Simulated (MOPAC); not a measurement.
# Run report: TaCl₅, geometry relaxation (part 1 of 2)

System: TaCl₅, SMILES [Cl][Ta]([Cl])([Cl])([Cl])[Cl].
Method: PM6, closed shell, COSMO solvent dichloromethane (MOPAC 23.2.5).

The geometry comes from this level: GFN2-xTB.

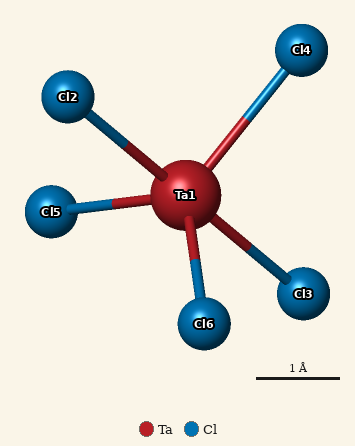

Figure 1. The starting structure (ball-and-stick view, seen at a tilt; atoms are numbered from 1 in the order of the input). Sticks mark near contacts. Bond lengths as drawn: Cl–Ta 2.26 to 2.31 Å.

### Input (run.mop)
```
PM6 LBFGS GNORM=0.05 EPS=8.93 CYCLES=200 AUX(PRECISION=6) THREADS=1
mol.xyz

Ta  0.00000 1 -0.00003 1  0.00006 1
Cl -0.01660 1 -0.00684 1  2.30998 1
Cl  0.01663 1  0.00689 1 -2.30985 1
Cl  2.25814 1  0.00625 1  0.01621 1
Cl -1.13451 1  1.95254 1 -0.00249 1
Cl -1.12365 1 -1.95880 1 -0.01391 1
```

### File mol.xyz
```
6

Ta     0.000000    -0.000030     0.000060
Cl    -0.016600    -0.006840     2.309980
Cl     0.016630     0.006890    -2.309850
Cl     2.258140     0.006250     0.016210
Cl    -1.134510     1.952540    -0.002490
Cl    -1.123650    -1.958800    -0.013910
```

Run as:
```bash
obabel mol.xyz -omop -xk "PM6 LBFGS GNORM=0.05 EPS=8.93 CYCLES=200 AUX(PRECISION=6) THREADS=1" -O run.mop
mopac run.mop
```

### What the program printed
```
MOPAC v23.2.5
PM6 CALCULATION RESULTS

 *  PM6        - The PM6 Hamiltonian to be used
 *  EPS=8.93   - USE COSMO IMPLICIT SOLVATION MODEL
 *  LBFGS      - USE THE LBFGS GEOMETRY OPTIMIZER
 *  THREADS=1  - MULTI-THREADING NOT USED
 *  CYCLES=    - DO A MAXIMUM OF 200 STEPS
 *  GNORM      - EXIT WHEN GRADIENT NORM DROPS BELOW 0.050
 *  AUX        - OUTPUT AUXILIARY INFORMATION
PM6 LBFGS GNORM=0.05 EPS=8.93 CYCLES=200 AUX(PRECISION=6) THREADS=1
 mol.xyz

   ATOM   CHEMICAL          X               Y               Z
  NUMBER   SYMBOL      (ANGSTROMS)     (ANGSTROMS)     (ANGSTROMS)

     1      Ta          0.00000000  *  -0.00003000  *   0.00006000  *
     2      Cl         -0.01660000  *  -0.00684000  *   2.30998000  *
     3      Cl          0.01663000  *   0.00689000  *  -2.30985000  *
     4      Cl          2.25814000  *   0.00625000  *   0.01621000  *
     5      Cl         -1.13451000  *   1.95254000  *  -0.00249000  *
     6      Cl         -1.12365000  *  -1.95880000  *  -0.01391000  *

          CARTESIAN COORDINATES

    NO.       ATOM           X           Y           Z

     1        Ta          0.0000     -0.0000      0.0001
     2        Cl         -0.0166     -0.0068      2.3100
     3        Cl          0.0166      0.0069     -2.3098
     4        Cl          2.2581      0.0062      0.0162
     5        Cl         -1.1345      1.9525     -0.0025
     6        Cl         -1.1237     -1.9588     -0.0139

           Empirical Formula: Ta Cl5  =     6 atoms

      MOLECULAR POINT GROUP   :   D3h

      RHF CALCULATION, NO. OF DOUBLY OCCUPIED LEVELS = 20

          Geometry optimization using L-BFGS
 CYCLE:     1 TIME:   0.055 TIME LEFT:  2.00D  GRAD.:    59.495 HEAT: -159.8657
 CYCLE:     2 TIME:   0.016 TIME LEFT:  2.00D  GRAD.:    59.293 HEAT: -159.9008
 CYCLE:     3 TIME:   0.016 TIME LEFT:  2.00D  GRAD.:    14.078 HEAT: -166.4236
 CYCLE:     4 TIME:   0.016 TIME LEFT:  2.00D  GRAD.:    13.060 HEAT: -166.9119
 CYCLE:     5 TIME:   0.023 TIME LEFT:  2.00D  GRAD.:    10.451 HEAT: -167.6211
 CYCLE:     6 TIME:   0.016 TIME LEFT:  2.00D  GRAD.:     1.575 HEAT: -167.7922
 CYCLE:     7 TIME:   0.016 TIME LEFT:  2.00D  GRAD.:     0.712 HEAT: -167.7660
 CYCLE:     8 TIME:   0.016 TIME LEFT:  2.00D  GRAD.:     0.969 HEAT: -167.7770
 CYCLE:     9 TIME:   0.023 TIME LEFT:  2.00D  GRAD.:     6.233 HEAT: -167.8561
 CYCLE:    10 TIME:   0.016 TIME LEFT:  2.00D  GRAD.:    20.020 HEAT: -167.5385
 CYCLE:    11 TIME:   0.023 TIME LEFT:  2.00D  GRAD.:     9.049 HEAT: -167.8588
 CYCLE:    12 TIME:   0.016 TIME LEFT:  2.00D  GRAD.:    11.220 HEAT: -167.8608
 CYCLE:    13 TIME:   0.023 TIME LEFT:  2.00D  GRAD.:    12.827 HEAT: -167.9223
 CYCLE:    14 TIME:   0.016 TIME LEFT:  2.00D  GRAD.:    13.831 HEAT: -168.0625
 CYCLE:    15 TIME:   0.016 TIME LEFT:  2.00D  GRAD.:    14.339 HEAT: -168.1862
 CYCLE:    16 TIME:   0.023 TIME LEFT:  2.00D  GRAD.:    14.513 HEAT: -168.4229
 CYCLE:    17 TIME:   0.016 TIME LEFT:  2.00D  GRAD.:    14.260 HEAT: -168.6781
 CYCLE:    18 TIME:   0.016 TIME LEFT:  2.00D  GRAD.:    14.528 HEAT: -169.2323
 CYCLE:    19 TIME:   0.023 TIME LEFT:  2.00D  GRAD.:    15.630 HEAT: -170.1695
 CYCLE:    20 TIME:   0.016 TIME LEFT:  2.00D  GRAD.:    12.931 HEAT: -171.3759
 CYCLE:    21 TIME:   0.016 TIME LEFT:  2.00D  GRAD.:    55.434 HEAT: -171.5281
 CYCLE:    22 TIME:   0.023 TIME LEFT:  2.00D  GRAD.:    15.495 HEAT: -172.5072
 CYCLE:    23 TIME:   0.016 TIME LEFT:  2.00D  GRAD.:    17.469 HEAT: -172.9396
 CYCLE:    24 TIME:   0.023 TIME LEFT:  2.00D  GRAD.:    18.034 HEAT: -173.9015
 CYCLE:    25 TIME:   0.016 TIME LEFT:  2.00D  GRAD.:    20.535 HEAT: -174.7634
 CYCLE:    26 TIME:   0.023 TIME LEFT:  2.00D  GRAD.:    30.356 HEAT: -174.9645
 CYCLE:    27 TIME:   0.016 TIME LEFT:  2.00D  GRAD.:    20.737 HEAT: -176.1983
 CYCLE:    28 TIME:   0.016 TIME LEFT:  2.00D  GRAD.:    29.212 HEAT: -175.5589
 CYCLE:    29 TIME:   0.023 TIME LEFT:  2.00D  GRAD.:    21.726 HEAT: -176.8855
 CYCLE:    30 TIME:   0.016 TIME LEFT:  2.00D  GRAD.:    12.801 HEAT: -178.1635
 CYCLE:    31 TIME:   0.023 TIME LEFT:  2.00D  GRAD.:    15.762 HEAT: -177.2910
 CYCLE:    32 TIME:   0.016 TIME LEFT:  2.00D  GRAD.:     5.905 HEAT: -178.4064
 CYCLE:    33 TIME:   0.023 TIME LEFT:  2.00D  GRAD.:     7.838 HEAT: -178.1317
 CYCLE:    34 TIME:   0.016 TIME LEFT:  2.00D  GRAD.:     1.953 HEAT: -178.4811
 CYCLE:    35 TIME:   0.016 TIME LEFT:  2.00D  GRAD.:     2.303 HEAT: -178.3907
 CYCLE:    36 TIME:   0.016 TIME LEFT:  2.00D  GRAD.:     2.223 HEAT: -178.4043
 CYCLE:    37 TIME:   0.016 TIME LEFT:  2.00D  GRAD.:     1.361 HEAT: -178.5013
 CYCLE:    38 TIME:   0.016 TIME LEFT:  2.00D  GRAD.:     1.217 HEAT: -178.4087
 CYCLE:    39 TIME:   0.023 TIME LEFT:  2.00D  GRAD.:     1.189 HEAT: -178.4209
 CYCLE:    40 TIME:   0.016 TIME LEFT:  2.00D  GRAD.:     1.030 HEAT: -178.4489
 CYCLE:    41 TIME:   0.023 TIME LEFT:  2.00D  GRAD.:     1.072 HEAT: -178.4350
 CYCLE:    42 TIME:   0.016 TIME LEFT:  2.00D  GRAD.:     0.506 HEAT: -178.4468
 CYCLE:    43 TIME:   0.016 TIME LEFT:  2.00D  GRAD.:     0.377 HEAT: -178.4441
 CYCLE:    44 TIME:   0.016 TIME LEFT:  2.00D  GRAD.:     0.257 HEAT: -178.4363
 CYCLE:    45 TIME:   0.016 TIME LEFT:  2.00D  GRAD.:     0.139 HEAT: -178.4295
 CYCLE:    46 TIME:   0.023 TIME LEFT:  2.00D  GRAD.:     0.164 HEAT: -178.4250
 CYCLE:    47 TIME:   0.016 TIME LEFT:  2.00D  GRAD.:     0.327 HEAT: -178.4200
 CYCLE:    48 TIME:   0.016 TIME LEFT:  2.00D  GRAD.:     0.651 HEAT: -178.4146
 CYCLE:    49 TIME:   0.023 TIME LEFT:  2.00D  GRAD.:     1.158 HEAT: -178.4037
 CYCLE:    50 TIME:   0.016 TIME LEFT:  2.00D  GRAD.:     1.324 HEAT: -178.3939
 CYCLE:    51 TIME:   0.016 TIME LEFT:  2.00D  GRAD.:     1.611 HEAT: -178.3880
 CYCLE:    52 TIME:   0.023 TIME LEFT:  2.00D  GRAD.:     1.803 HEAT: -178.3790
 CYCLE:    53 TIME:   0.016 TIME LEFT:  2.00D  GRAD.:     2.114 HEAT: -178.3682
 CYCLE:    54 TIME:   0.016 TIME LEFT:  2.00D  GRAD.:     2.331 HEAT: -178.3547
 CYCLE:    55 TIME:   0.023 TIME LEFT:  2.00D  GRAD.:     3.285 HEAT: -178.3327
 CYCLE:    56 TIME:   0.016 TIME LEFT:  2.00D  GRAD.:     3.845 HEAT: -178.2811
 CYCLE:    57 TIME:   0.016 TIME LEFT:  2.00D  GRAD.:     3.292 HEAT: -178.2812
 CYCLE:    58 TIME:   0.023 TIME LEFT:  2.00D  GRAD.:     3.715 HEAT: -178.3037
 CYCLE:    59 TIME:   0.016 TIME LEFT:  2.00D  GRAD.:     6.693 HEAT: -178.3326
 CYCLE:    60 TIME:   0.016 TIME LEFT:  2.00D  GRAD.:     3.466 HEAT: -178.3250
 CYCLE:    61 TIME:   0.023 TIME LEFT:  2.00D  GRAD.:     9.617 HEAT: -178.0411
 CYCLE:    62 TIME:   0.016 TIME LEFT:  2.00D  GRAD.:     6.483 HEAT: -178.3268
 CYCLE:    63 TIME:   0.016 TIME LEFT:  2.00D  GRAD.:     5.682 HEAT: -178.3778
 CYCLE:    64 TIME:   0.023 TIME LEFT:  2.00D  GRAD.:     4.179 HEAT: -178.3552
 CYCLE:    65 TIME:   0.016 TIME LEFT:  2.00D  GRAD.:    79.035 HEAT: -174.4065
 CYCLE:    66 TIME:   0.016 TIME LEFT:  2.00D  GRAD.:   105.832 HEAT: -163.4947
 CYCLE:    67 TIME:   0.023 TIME LEFT:  2.00D  GRAD.:    93.315 HEAT: -166.3086

           HEAT OF FORMATION IS ESSENTIALLY STATIONARY

          CURRENT BEST VALUE OF HEAT OF FORMATION =   -178.501224

 PM6 LBFGS GNORM=0.05 EPS=8.93 CYCLES=200 AUX(PRECISION=6) THREADS=1
 mol.xyz

 Ta    -0.10310323 +1   0.01587735 +1   0.02418114 +1
 Cl    -0.36413262 +1  -0.03512840 +1   2.40514184 +1
 Cl    -0.43452133 +1   0.01386433 +1  -2.36480993 +1
 Cl     1.54582895 +1  -0.04637987 +1  -0.00697847 +1
 Cl    -0.27997079 +1   2.42081083 +1  -0.00516549 +1
 Cl    -0.46900620 +1  -2.36903424 +1  -0.05236910 +1

 -------------------------------------------------------------------------------
 PM6 LBFGS GNORM=0.05 EPS=8.93 CYCLES=200 AUX(PRECISION=6) THREADS=1
 mol.xyz

     HERBERTS TEST WAS SATISFIED IN BFGS
     SCF FIELD WAS ACHIEVED

                              PM6 CALCULATION

          FINAL HEAT OF FORMATION =       -178.50122 KCAL/MOL =    -746.84912 KJ/MOL
          VAN DER WAALS AREA      =        168.14 SQUARE ANGSTROMS

          DIELECTRIC ENERGY       =         -1.67346 EV
          COSMO AREA              =        168.14 SQUARE ANGSTROMS
          COSMO VOLUME            =        176.01 CUBIC ANGSTROMS

          GRADIENT NORM           =          1.36144          =       0.55581 PER ATOM
          IONIZATION POTENTIAL    =          9.837566 EV
          HOMO LUMO ENERGIES (EV) =         -9.838  0.138
          NO. OF FILLED LEVELS    =         20
          MOLECULAR WEIGHT        =        358.2129         POINT GROUP:  C2

          MOLECULAR DIMENSIONS (Angstroms)

            Atom       Atom       Distance
           Cl     6   Cl     5     4.79381
           Cl     3   Cl     2     4.77072
           Cl     2   Cl     4     1.94525

          SCF CALCULATIONS        =         70

          WALL-CLOCK TIME         =      1.297 SECONDS
          COMPUTATION TIME        =      1.214 SECONDS

   ATOM   CHEMICAL          X               Y               Z
  NUMBER   SYMBOL      (ANGSTROMS)     (ANGSTROMS)     (ANGSTROMS)

     1      Ta         -0.10310323  *   0.01587735  *   0.02418114  *
     2      Cl         -0.36413262  *  -0.03512840  *   2.40514184  *
     3      Cl         -0.43452133  *   0.01386433  *  -2.36480993  *
     4      Cl          1.54582895  *  -0.04637987  *  -0.00697847  *
     5      Cl         -0.27997079  *   2.42081083  *  -0.00516549  *
     6      Cl         -0.46900620  *  -2.36903424  *  -0.05236910  *

                             CARTESIAN COORDINATES

   1   Ta       -0.103103230     0.015877346     0.024181143
   2   Cl       -0.364132624    -0.035128405     2.405141839
   3   Cl       -0.434521329     0.013864334    -2.364809931
   4   Cl        1.545828948    -0.046379872    -0.006978465
   5   Cl       -0.279970789     2.420810832    -0.005165487
   6   Cl       -0.469006205    -2.369034236    -0.052369098

           Empirical Formula: Ta Cl5  =     6 atoms

      MOLECULAR POINT GROUP   :   C2

                  EIGENVALUES
 -26.42803 -26.02250 -25.70025 -25.64722 -23.93252 -16.90940 -16.90219 -16.19844
 -14.12099 -13.83836 -12.64337 -10.62782 -10.62333 -10.45962 -10.26773 -10.14508
 -10.14171 -10.04183  -9.84795  -9.83757   0.13795   1.53422   1.97159   2.87119
   2.89543   3.78611  44.63226  45.35549  45.35609  71.12985  71.14081  72.64464
  72.65008  73.26599  92.59575  92.87297  92.90851  93.09010  93.15073  93.21856
  93.24442  93.26778  93.33459  93.80996  93.91628  93.93827  94.04356  94.07626
  94.15176  94.19914  94.21855  94.32019  94.87776  94.91762

              NET ATOMIC CHARGES AND DIPOLE CONTRIBUTIONS

  ATOM NO.   TYPE          CHARGE      No. of ELECS.   s-Pop       p-Pop       d-Pop
    1         Ta           0.726765        4.2732     0.90436     0.01462     3.35426
    2         Cl          -0.454036        7.4540     1.98900     5.46155     0.00349
    3         Cl          -0.471804        7.4718     1.98934     5.47892     0.00354
    4         Cl           1.155975        5.8440     1.92538     3.90937     0.00927
    5         Cl          -0.477259        7.4773     1.98941     5.48439     0.00346
    6         Cl          -0.479642        7.4796     1.98942     5.48670     0.00353
 DIPOLE           X         Y         Z       TOTAL
 POINT-CHG.    11.724    -0.248     0.292    11.731
 HYBRID        -1.246     0.043     0.007     1.247
 SUM           10.478    -0.205     0.299    10.484

          ATOMIC ORBITAL ELECTRON POPULATIONS

     Atom    s        px        py        pz      x^2-y^2     xz        z^2       yz        xy
    1 Ta   0.90436   0.00963   0.00247   0.00252   0.65022   0.76848   0.64766   0.52212   0.76577
    2 Cl   1.98900   1.91325   1.86031   1.68799   0.00026   0.00105   0.00111   0.00084   0.00023
    3 Cl   1.98934   1.91605   1.86948   1.69340   0.00029   0.00106   0.00105   0.00091   0.00023
    4 Cl   1.92538   1.09504   1.40504   1.40929   0.00297   0.00118   0.00240   0.00153   0.00119
    5 Cl   1.98941   1.92065   1.69540   1.86834   0.00091   0.00021   0.00043   0.00086   0.00104
    6 Cl   1.98942   1.91600   1.69972   1.87097   0.00089   0.00024   0.00044   0.00090   0.00106

 *                    *
 * JOB ENDED NORMALLY *
 *                    *

 TOTAL JOB TIME:             1.30 SECONDS

 == MOPAC DONE ==
```

### Trajectory as extended XYZ (Å, eV, eV/Å), 17 of the 67 frames kept, from step=0 to step=66
```
6
Properties=species:S:1:pos:R:3:forces:R:3 step=0 energy=-6.93243
Ta    0.0000    0.0000    0.0001    0.0073   0.0032   0.0111
Cl   -0.0166   -0.0068    2.3100    0.0044   0.0023  -0.7443
Cl    0.0166    0.0069   -2.3098   -0.0066  -0.0016   0.7395
Cl    2.2581    0.0063    0.0162   -1.3631  -0.0032  -0.0119
Cl   -1.1345    1.9525   -0.0025    0.6826  -1.1782  -0.0005
Cl   -1.1237   -1.9588   -0.0139    0.6754   1.1775   0.0061
6
Properties=species:S:1:pos:R:3:forces:R:3 step=4 energy=-7.26874
Ta   -0.0011    0.0008    0.0064    0.0093   0.0018   0.0089
Cl   -0.0176   -0.0072    2.3793   -0.0019  -0.0019   0.2345
Cl    0.0167    0.0073   -2.3821    0.0007   0.0012  -0.2260
Cl    2.0637    0.0056    0.0135    0.1800   0.0002  -0.0041
Cl   -1.0350    1.7834   -0.0033   -0.0896   0.1557  -0.0058
Cl   -1.0267   -1.7898   -0.0138   -0.0986  -0.1570  -0.0075
6
Properties=species:S:1:pos:R:3:forces:R:3 step=8 energy=-7.27893
Ta   -0.0008    0.0141    0.0409    0.0704   0.0254   0.0804
Cl   -0.0183   -0.0104    2.4169   -0.0086  -0.0042  -0.1195
Cl    0.0157    0.0076   -2.4307   -0.0110  -0.0070   0.1248
Cl    2.0552    0.0101    0.0058   -0.1106   0.0396  -0.0262
Cl   -1.0126    1.7928   -0.0097    0.0706  -0.0904  -0.0265
Cl   -1.0391   -1.8143   -0.0231   -0.0108   0.0367  -0.0330
```
